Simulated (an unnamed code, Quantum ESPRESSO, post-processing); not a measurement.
# Ballistic transmission: 5 layers of MgO(001) between Pt(100) leads, part 4 of 4

Wanted: the transmission near the Fermi level and the conductance of this junction: 5 layers of MgO(001) between Pt(100) leads.

Quantum ESPRESSO 7.5; plane-wave DFT, PBE, GBRV ultrasoft pseudopotentials; cross-check by the unnamed code with PAW datasets.

So far. Step 3 (Transmission with pwcond.x): The run is unpolarised; a magnetic state was not tried, may lie lower and would change T. Step 3 (Transmission with pwcond.x): At no point does T exceed the number of channels.

**5. The same in the unnamed code**

A second code with its own PAW datasets, on the same atoms.

Level of this step: plane-wave DFT, PBE, unnamed-code PAW (unnamed code).

input.yaml reads:

```yaml
crystal:
  lattice:
    - [2.8072139213, 0.0, 0.0]
    - [0.0, 2.8072139213, 0.0]
    - [0.0, 0.0, 44.96]
  atoms:
    - { symbol: Pt, position: [0.0, 0.0, 0.0] }
    - { symbol: Pt, position: [0.5, 0.5, 0.0441503559] }
    - { symbol: Pt, position: [0.0, 0.0, 0.0883007117] }
    - { symbol: Pt, position: [0.5, 0.5, 0.1324510676] }
    - { symbol: Pt, position: [0.0, 0.0, 0.1766014235] }
    - { symbol: Pt, position: [0.5, 0.5, 0.2207517794] }
    - { symbol: Pt, position: [0.0, 0.0, 0.2649021352] }
    - { symbol: Pt, position: [0.5, 0.5, 0.3090524911] }
    - { symbol: O, position: [0.5, 0.5, 0.3579848754] }
    - { symbol: Mg, position: [0.0, 0.0, 0.3579848754] }
    - { symbol: O, position: [0.0, 0.0, 0.4069172598] }
    - { symbol: Mg, position: [0.5, 0.5, 0.4069172598] }
    - { symbol: O, position: [0.5, 0.5, 0.4558496441] }
    - { symbol: Mg, position: [0.0, 0.0, 0.4558496441] }
    - { symbol: O, position: [0.0, 0.0, 0.5047820285] }
    - { symbol: Mg, position: [0.5, 0.5, 0.5047820285] }
    - { symbol: O, position: [0.5, 0.5, 0.5537144128] }
    - { symbol: Mg, position: [0.0, 0.0, 0.5537144128] }
    - { symbol: Pt, position: [0.5, 0.5, 0.6026467972] }
    - { symbol: Pt, position: [0.0, 0.0, 0.646797153] }
    - { symbol: Pt, position: [0.5, 0.5, 0.6909475089] }
    - { symbol: Pt, position: [0.0, 0.0, 0.7350978648] }
    - { symbol: Pt, position: [0.5, 0.5, 0.7792482206] }
    - { symbol: Pt, position: [0.0, 0.0, 0.8233985765] }
    - { symbol: Pt, position: [0.5, 0.5, 0.8675489324] }
    - { symbol: Pt, position: [0.0, 0.0, 0.9116992883] }
    - { symbol: Pt, position: [0.5, 0.5, 0.9558496441] }
kpoints:
  mp_grid: { grid: [8, 8, 1] }
hamiltonian:
  xc: pbe
scf:
  occupations: { method: fermi_dirac, width: 0.1 }
  convergence: { dr2_threshold: 1.0e-08 }
output:
  transmission: { leads: [[0, 2]], e_range: [-0.4, 0.4], de: 0.4, kmesh: [10, 10] }
  write_potential: true
  write_density: true
  volumetric_format: npy
```

The run is started by

```
> dft run input.yaml --threads 4 --pin off --max-ram 8192MiB --backend cpu --events-out ev --progress --plain --runs-dir out
```

Numbers of over 12 decimals in the logs are rounded to 6 here.

Log:

```text
Engine: dft, aarch64-unknown-linux-gnu
Pseudopotentials: kind: paw
Pseudopotential: Pt, paw, valence charge 18, recommended cutoff 420 eV (normal), Pt.paw
Pseudopotential: O, paw, valence charge 6, recommended cutoff 420 eV (normal), O.paw
Pseudopotential: Mg, paw, valence charge 10, recommended cutoff 420 eV (normal), Mg.paw
Functional definition: PBE
  parameter kappa = 0.804
  parameter beta = 0.066725
  exchange = pbe_x(kappa = kappa, mu = beta*pi^2/3)
  correlation = pbe_c(beta = beta)
Crystal: 27 atoms, lattice volume = 354.305 Å³
Basis set: ecut = 420 eV, 7019 PW (Γ)
Bands: 232, of which v1, the nominal top of the filled ones, is band 193 counted from 1 (192 counted from 0)
Symmetry: 16 space group operations
Space group: P4/mmm (ITA 123), of the structure as read, at distance tolerance 7.1e-5 Å
k-points: 15 of 64
Non-local potential: Pt, projectors of the file, l = 0: 3, l = 1: 2, l = 2: 2, l = 3: 1
Non-local potential: O, projectors of the file, l = 0: 2, l = 1: 2, l = 2: 1
Non-local potential: Mg, projectors of the file, l = 0: 3, l = 1: 2, l = 2: 1
PAW form: soft (Blöchl's): semilocal exchange-correlation on the pseudo side does not see the compensation charge
PAW one-centre angular grid: Pt, 590 points (default); XC on 64 Gauss nodes
PAW one-centre angular grid: O, 110 points (default); XC on 64 Gauss nodes
PAW one-centre angular grid: Mg, 110 points (default); XC on 64 Gauss nodes
Initial density: superposition of atomic densities (neutral atoms: chi_scale 0, normalization atom), corrected by the library's trained network
Initial wavefunctions: pseudopotential atomic-orbital guess
Functional: x = pbe(κ = 0.804, μ = 0.219515), c = pbe(β = 0.066725)
SCF iter   1: F=—  HF=-225359.047995 eV  |F-HF|=—  |Δ(HF+E_count)|=         —  Δρ=6.57e-3  dr2=2.36e0  ethr=1.77e-3  ⟨swp⟩=5.5  Hψ=12335  notcnv=0  defer=126
preconditioner: auto → Kerker (q_TF=auto, 2.768 Å⁻¹)  [metal: Δε(μ)=0.008 eV  Ē_g=9.747 eV  σ=0.100 eV  W_gap=0.02  n_scr=130 (ndim 8)  ℏωp=28.6 eV  f_vac=0.000  D(μ)=31.01/eV (n_scr^D=384)]
SCF iter   2: F=—  HF=-225359.040025 eV  |F-HF|=—  |Δ(HF+E_count)|=   7.97e-3  Δρ=3.12e-3  dr2=8.69e-1  ethr=6.12e-4  ⟨swp⟩=1.0  Hψ=4005  notcnv=0  defer=159
SCF iter   3: F=—  HF=-225359.036663 eV  |F-HF|=—  |Δ(HF+E_count)|=   3.36e-3  Δρ=5.75e-4  dr2=7.03e-2  ethr=2.25e-4  ⟨swp⟩=1.0  Hψ=3158  notcnv=0  defer=159
SCF iter   4: F=—  HF=-225359.035530 eV  |F-HF|=—  |Δ(HF+E_count)|=   1.13e-3  Δρ=2.50e-4  dr2=1.46e-2  ethr=1.82e-5  ⟨swp⟩=1.3  Hψ=3170  notcnv=0  defer=159
SCF iter   5: F=—  HF=-225359.035206 eV  |F-HF|=—  |Δ(HF+E_count)|=   3.24e-4  Δρ=1.59e-4  dr2=1.10e-3  ethr=3.79e-6  ⟨swp⟩=1.0  Hψ=3158  notcnv=0  defer=159
SCF iter   6: F=—  HF=-225359.035086 eV  |F-HF|=—  |Δ(HF+E_count)|=   1.19e-4  Δρ=8.58e-5  dr2=3.66e-4  ethr=2.85e-7  ⟨swp⟩=2.0  Hψ=4196  notcnv=0  defer=159
SCF iter   7: F=—  HF=-225359.035032 eV  |F-HF|=—  |Δ(HF+E_count)|=   5.46e-5  Δρ=4.07e-5  dr2=1.29e-4  ethr=9.48e-8  ⟨swp⟩=2.0  Hψ=5217  notcnv=0  defer=159
SCF iter   8: F=—  HF=-225359.035012 eV  |F-HF|=—  |Δ(HF+E_count)|=   1.96e-5  Δρ=1.94e-5  dr2=5.71e-5  ethr=3.35e-8  ⟨swp⟩=2.0  Hψ=3609  notcnv=0  defer=159
SCF iter   9: F=—  HF=-225359.035016 eV  |F-HF|=—  |Δ(HF+E_count)|=   3.85e-6  Δρ=1.23e-5  dr2=5.22e-5  ethr=1.48e-8  ⟨swp⟩=1.0  Hψ=3158  notcnv=0  defer=159
SCF iter  10: F=—  HF=-225359.035018 eV  |F-HF|=—  |Δ(HF+E_count)|=   2.42e-6  Δρ=1.19e-5  dr2=3.44e-5  ethr=1.35e-8  ⟨swp⟩=1.0  Hψ=3158  notcnv=0  defer=159
SCF iter  11: F=—  HF=-225359.035003 eV  |F-HF|=—  |Δ(HF+E_count)|=   1.51e-5  Δρ=1.09e-5  dr2=1.96e-5  ethr=8.90e-9  ⟨swp⟩=1.6  Hψ=3267  notcnv=0  defer=159
SCF iter  12: F=—  HF=-225359.034497 eV  |F-HF|=—  |Δ(HF+E_count)|=   5.06e-4  Δρ=9.25e-6  dr2=4.75e-6  ethr=5.07e-9  ⟨swp⟩=2.0  Hψ=3945  notcnv=0  defer=159
SCF iter  13: F=—  HF=-225359.034496 eV  |F-HF|=—  |Δ(HF+E_count)|=   8.20e-7  Δρ=6.41e-6  dr2=9.01e-7  ethr=1.23e-9  ⟨swp⟩=2.0  Hψ=4411  notcnv=0  defer=162
SCF iter  14: F=—  HF=-225359.034496 eV  |F-HF|=—  |Δ(HF+E_count)|=   1.76e-7  Δρ=2.89e-6  dr2=1.00e-7  ethr=2.33e-10  ⟨swp⟩=2.0  Hψ=5021  notcnv=0  defer=162
SCF iter  15: F=—  HF=-225359.034496 eV  |F-HF|=—  |Δ(HF+E_count)|=   2.31e-8  Δρ=1.05e-6  dr2=1.03e-8  ethr=2.60e-11  ⟨swp⟩=2.0  Hψ=5061  notcnv=0  defer=162
SCF iter  16: F=-225359.034496 eV  HF=-225359.034496 eV  |F-HF|=1.14e-9  |Δ(HF+E_count)|=   1.86e-9  Δρ=3.33e-7  dr2=1.51e-9  ethr=2.59e-12  ⟨swp⟩=8.8  Hψ=11102  notcnv=0
SCF 1 converged in 16 iterations: F = -225359.034496 eV  dr2 = 1.51e-9
  greatest PAW one-centre occupation: 1.000 electrons in one spin orbital (limit 2), on the Pt atom at site 20 (counted from 0), in its partial waves of l = 0
transmission: 168 of 1680 steps passed
transmission: 337 of 1680 steps passed
[...]
transmission: 1680 of 1680 steps passed
SCF converged after 16 iterations
Free energy (F): -225359.034496 eV
Harris-Foulkes:  -225359.034496 eV  (|F-HF|=1.14e-9)
Internal energy: -225358.036132 eV  (E = F + TS)
E sigma→0 (E₀):  -225358.535314 eV
Entropy (-TS):   -0.998364 eV (-36.976 meV/atom)
Fermi energy:    19.770028 eV
--- Per-component energies (eV) ---
  E_band       = -4035.775913
  E_kinetic    = 12122.821005
  E_local      = -55344.699489  (includes V_loc(G=0)·N_el)
  E_nonlocal   = 4113.322045
  E_hartree    = 23053.348327
  E_xc         = -4976.925993
  E_vxc        = -5823.362271  (∫ρ·V_xc dr)
  E_paw        = -162966.050030  (= ΣΔE_a)
  E_vpaw       = -5210.574735  (= ΣTr[D̂ρ^β])
  E_aug_tail   = 0.015920  (compensation charges beyond the density's cutoff)
  E_ewald      = -41359.867916
  E_smearing   = -0.998364  (= −TS)
  E_closure    = -0.000000  (closes the sum)
  Σ components = -225359.034496   (vs F -225359.034496, Δ=0.00e0)
--- Band table (eV; the first three rows and the last of 15) ---
  k-point 0: bands = [... 189 lower, 19.2492, 19.2492, 19.2824, 19.4117, 19.5294, 19.5670, 19.5670, 19.6273, ... 35 higher]
  k-point 1: bands = [... 189 lower, 18.9730, 19.1285, 19.1695, 19.2664, 19.3145, 19.3347, 19.4315, 19.5392, ... 35 higher]
  k-point 2: bands = [... 189 lower, 19.0087, 19.1643, 19.2233, 19.4233, 19.5982, 19.6035, 19.6489, 19.7440, ... 35 higher]
  k-point 14: bands = [... 189 lower, 20.3167, 20.3167, 20.4566, 20.4566, 21.7973, 21.7973, 22.2833, 22.2833, ... 35 higher]
--- Transmission ---
  basis      : 69 plane waves across, 80 finite elements along
  points     : 21, standing for a mesh of 10 x 10
  energies   : 3 from -0.400000 to 0.400000 eV about the Fermi level, 0.400000 eV apart; the leads are filled to 0.000000 eV, and channels, transmission and decay are at 0.000000 eV
  crystal 0  : Pt2, at the sites [0, 2], period 3.9700 Å, over 33.74 Å; its Hamiltonian steps by up to 2.4 meV
    offset         : up to 0.0000 Å between an atom of the period and one for which it stands
    channels       : 2.000000e0 a spin
    conductance    : none, the energies end too early or step too widely for 300 K: set another output.transmission.e_range or a lower de, or, where they end at an eighth of basis.ecutwfc, a higher one
    slowest decay  : 0.0532 /Å at (0.4000, 0.2000)
  junction   : crystal 0 to crystal 0, -1.69 to 39.30 Å
    transmission   : 2.260029e-4 a spin
    conductance    : none, the energies end too early or step too widely for 300 K: set another output.transmission.e_range or a lower de, or, where they end at an eighth of basis.ecutwfc, a higher one
```

Run time: 40 s. Hardware: 4 threads of Arm Neoverse V2, shared host; peak memory 2 GiB; 2.5 min of CPU time.

Read from the output:

* free energy: -225359.0345 eV
* energy at zero smearing: -225358.5353 eV
* smearing term TS: 0.9984 eV
* Fermi energy: 19.77 eV
* symmetry operations: 16
* transmission at the Fermi level, one spin: 2.26e-4
* lead channels at the Fermi level, one spin: 2
* step of the lead's Hamiltonian over a period: 2.4 meV

Per spin; mean over the k mesh across the current. The transmission, zone mean by energy, zero at the Fermi level:

```tsv
energy (eV)	transmission, zone mean
-0.400	7.8e-5
0.000	2.3e-4
0.400	5.7e-4
```

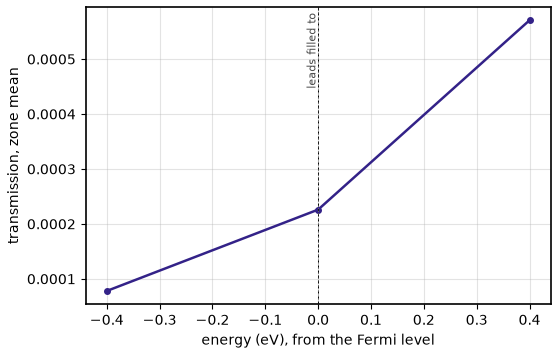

Transmission, zone mean against energy.

Per spin; mean over the k mesh across the current. Open channels, zone mean against energy, zero at the Fermi level:

```tsv
energy (eV)	open channels, zone mean
-0.400	2.4
0.000	2
0.400	1.05
```

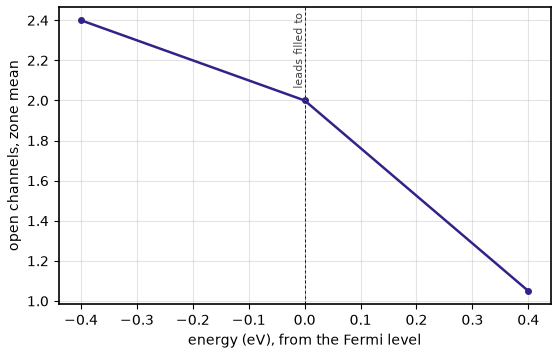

Open channels, zone mean, plotted against energy.

The unnamed code finds T = 2.3e-4 against pwcond's 2.1e-4.

**6. All levels side by side**

All levels:

```tsv
step	T at the Fermi level (per spin)	conductance (G0)	r.m.s. T(E) from the first	CPU time of the step (s)	peak memory (GiB)
unnamed code	2.26e-4	-	0	148.4	2.038
pwcond	2.10e-4	2.10e-4	2.50e-5	-	-
pwcond, changed setting	2.10e-4	2.10e-4	2.50e-5	-	-
```

Per spin; mean over the k mesh across the current. Table of transmission, zone mean by energy, zero at the Fermi level:

```tsv
energy (eV)	unnamed code	pwcond	pwcond, changed setting
-0.400	7.8e-5	7.2e-5	7.2e-5
0.000	2.3e-4	2.1e-4	2.1e-4
0.400	5.7e-4	5.3e-4	5.3e-4
```

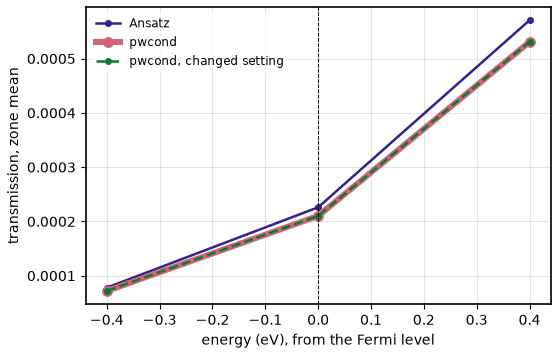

Transmission, zone mean, plotted against energy.

**7. Worked from the printed numbers**

The Landauer sum over the mesh, Σ w T = 0.0400 × 0.00247 + 0.0100 × 0.00761 + 0.0400 × 0.000718 + … = 2.10e-4.

G = 0.00021 × 77.48 µS = 0.0163 µS a cell. Times the area of 7.880 Å², the resistance-area product is A/G = 4840 fΩ m², the leads' contact resistance included.

**8. Summary of results**

| Property | Result |
| --- | --- |
| conductance from T at the Fermi level, a cell (G₀ = 2e²/h) | 2.1e-4 G₀ |
| conductance per area | 0.207 S/μm² |
| lead channels per spin | 1.98 |
| the same conductance by the unnamed code | 2.3e-4 G₀ |

The junction conducts 2.1e-4 G₀ a cell at the Fermi level (PBE, GBRV ultrasoft). At the Fermi level the junction passes 0.011 % of what the leads offer, the tunnelling regime. At the Fermi level pwcond and the unnamed code differ by 7.0 %. Points with over 2.5 times the mean carry 97 % of T, so the mean leans on few points, and the mesh was not tested. Over -0.4 to 0.4 eV, T lies between 7.2e-5 and 5.3e-4 per spin. The geometry is as built, not relaxed, and the leads are short. A semilocal barrier gap is too small, so real barriers mostly pass less. Spin-orbit coupling is left out; depending on the atoms that carry the levels of interest, it can split and shift them by tenths of an eV to an eV or more.

[Logs are printed without paths, hosts, clocks, repeated set-up lines and the standing remarks that a program may print on its own settings, such as how far it seeks lower states.]

[Hosts, paths, dates, database ids (printed as entryN), source tags and the programs' standing remarks are cut or masked in the printed files.]

[Maps of the electrostatic potential energy from the unnamed code leave out the sawtooth potential of an applied field or a dipole correction, so their vacuum need not be flat; planar profiles and work functions include it.]
